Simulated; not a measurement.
## 2H-WSSe bilayer, 2H (AA'): gap against applied field, fitted and tested on a withheld row

System: 2H-WSSe bilayer, 2H (AA'), 2 Se, 2 W and 2 S in the cell. Cell as run: a = 3.218, b = 3.218, c = 27.501 Å, angles 90.0, 90.0, 120.0°, 6 atoms. From the study “2H-WSSe bilayer (2H stacking) in a perpendicular field”.

Method: plane-wave DFT, PBE-D3(BJ), built-in PAW; response to a field along the normal, atoms held. The program's warnings: xc potential rough in thin density. Semilocal functionals give gaps that are too small, and excitons are not included. Spin-orbit coupling is left out, which matters for the bands of elements this heavy.

The smaller of the gaps on the path and on the k-mesh, counted as 0 under 0.03 eV.

Computed values, one withheld:

| applied field (V/Å) | gap (eV) |
| --- | --- |
| -0.1 | 1.0706 |
| 0 | 1.0094 |
| 0.1 | ? |
| 0.2 | 0.8723 |
| 0.3 | 0.7984 |

Q: Fit the rows given and predict the gap at applied field = 0.1 V/Å.

**Law.** A field shifts band edges to first order where they sit on different layers and to second order through mixing, so the gap is fitted as a parabola in the field. In symbols, E_g = c0 + c1 F + c2 F², with gap in eV.

**Fit.** Least squares on 4 rows gives c0 = 1.009, c1 = -0.639167 and c2 = -0.211667.

| applied field (V/Å) | computed | fit | computed − fit |
| --- | --- | --- | --- |
| -0.1 | 1.0706 | 1.07080 | -0.00020 |
| 0 | 1.0094 | 1.00900 | 0.00040 |
| 0.2 | 0.8723 | 0.87270 | -0.00040 |
| 0.3 | 0.7984 | 0.79820 | 0.00020 |

The linear term is -0.639 eV per V/Å and the quadratic one -0.212 eV per (V/Å)².

**Prediction.** At applied field = 0.1 V/Å the law predicts 0.94297 eV. The computed value is 0.9430 eV, within one unit of its last digit of the prediction. The row lies between fitted rows, so this is an interpolation.

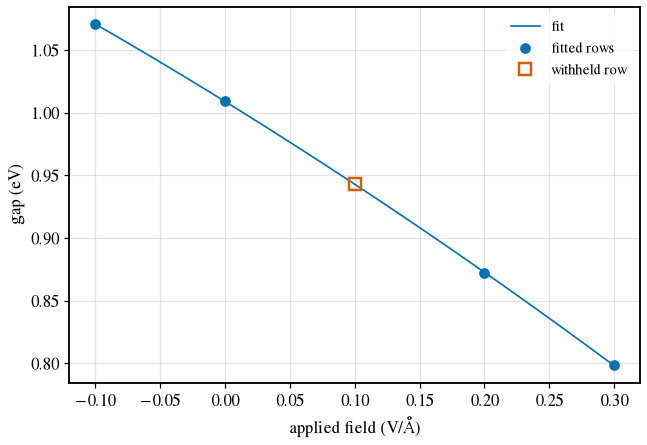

The rows, the fitted law and the withheld row.

Wall times in the study that this comes from, which may hold more runs than are used here (PBE-D3(BJ), WSeS, 6 atoms, k-mesh 18×18×1, cutoff 420 eV), all on 2 threads of Arm Neoverse N1, shared host:

| run | runs | wall time |
| --- | --- | --- |
| SCF, bands and DOS | 1 | 79 s |
| SCF and bands | 4 | 80 to 82 s each |

[Hosts, paths, dates, database ids (printed as entryN), source tags and the programs' standing remarks are cut or masked in the printed files.]

[Maps of the electrostatic potential energy from the program leave out the sawtooth potential of an applied field or a dipole correction, so their vacuum need not be flat; planar profiles and work functions include it.]
